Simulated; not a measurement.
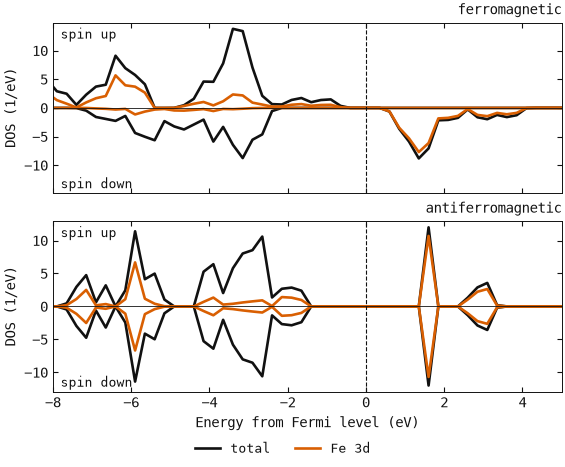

Spin-resolved densities of states of FeF₃, space group Pm-3m (No. 221), 8 atoms in the cell, a structure borrowed from another compound, in two magnetic states on the same cell (spin down negative; each from its own Fermi level). DFT with r2SCAN, PAW plane waves, spin-polarised, 5×5×5 k mesh, 500 eV cutoff, Fermi-Dirac smearing of 0.01 eV.

Q: How does the magnetic order change the electronic structure?

A: Ferromagnetic: net moment 10.0 μB, local moments 10.0 μB in all, gap 1.20 eV; antiferromagnetic: net moment 0.0 μB, local moments 9.0 μB in all, gap 3.12 eV.

Q: Which of these states is lowest in energy?

A: The antiferromagnetic one; the ferromagnetic state lies 56 meV an atom higher. Other orders weren't compared here.

The structure was built from a prototype or by substitution, so it need not be a known phase.

Of two timed runs behind this (inputs of 8 atoms), the shorter needed 67 s of wall time and the longer 6.2 min, on one thread (processor not recorded). The program was a development build.
